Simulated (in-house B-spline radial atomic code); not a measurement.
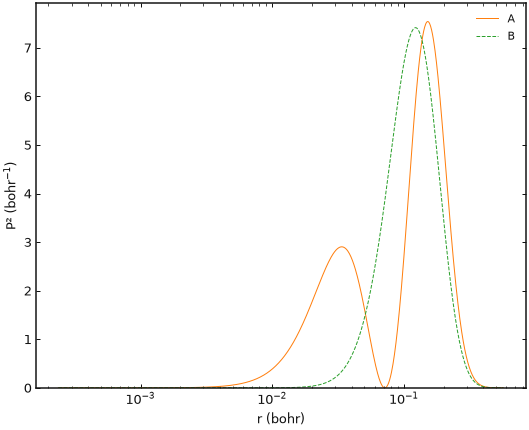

The Po⁶⁰⁺ ion; electrons: [Ar] 3d6 (high spin). Method: scalar-relativistic (spin-free one-electron X2C) SCAN, spin-polarised, spherical fractional occupations, Fermi nucleus, basis-set limit; computed with an in-house B-spline radial code. Radial functions and radii carry no picture-change correction.

The plot shows the radial probability densities P² of 3d up and 3p up.

Which curve belongs to which orbital?

A is 3p up; B is 3d up. 3d up: outer maximum at 0.122 bohr, ⟨r⟩ = 0.146 bohr, 0 nodes, eigenvalue −6403 eV; 3p up: outer maximum at 0.151 bohr, ⟨r⟩ = 0.162 bohr, 1 node, eigenvalue −7055 eV.

Run time: the calculation behind this took 0.18 s (wall time) on one thread (processor not recorded).
